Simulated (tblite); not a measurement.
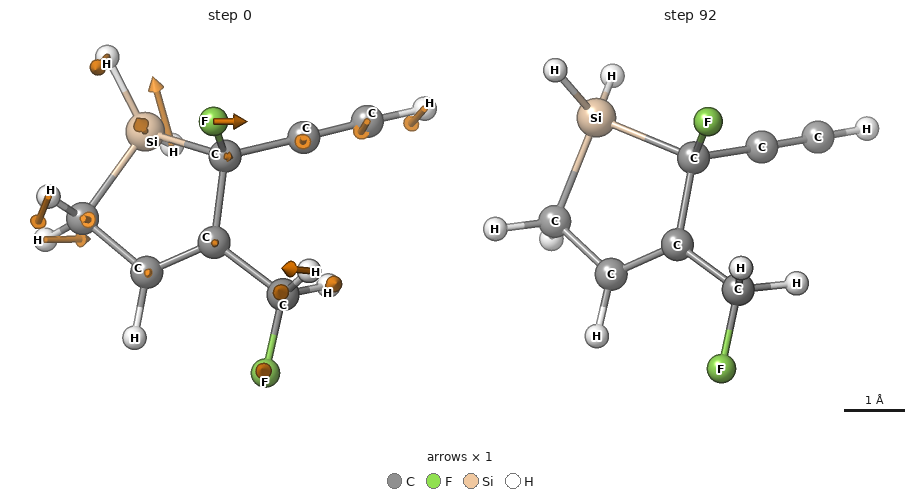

The structure of C7H8F2Si before (left) and after (right) a relaxation, at one scale. The orange arrows give the displacements, at their true length.

The picture is a ball-and-stick view, seen at a tilt.

The calculation used GFN2-xTB geometry optimisation, gas phase (tblite). 

Q: Summarise the run.

A: The largest move after the best rigid fit is that of an H atom, 1.31 Å. By element the largest moves are H 1.31 Å, C 0.73 Å, F 0.59 Å, Si 0.46 Å. Some distances before and after: C–Si 1.864 → 1.945 Å, C–H 1.128 → 1.080 Å, C–C 1.284 → 1.325 Å, C–C 1.477 → 1.512 Å. Bond angles that change, for instance: F–C–H 115.7° → 107.0°, Si–C–H 105.4° → 114.0°, C–C–H 103.4° → 110.8°. Among other motions, torsion angles change about C–Si by about 45°, C–Si by about 40°, C–C by about 35°. The energy falls by 57.1 kJ/mol in 92 geometry steps.

Run time: the GFN2-xTB geometry optimisation behind this (18 atoms in its input) needed 1.2 s on one thread of Intel Xeon at 2.7 GHz, with a peak memory of 0.18 GiB. The host was shared with other jobs, which can slow a run.
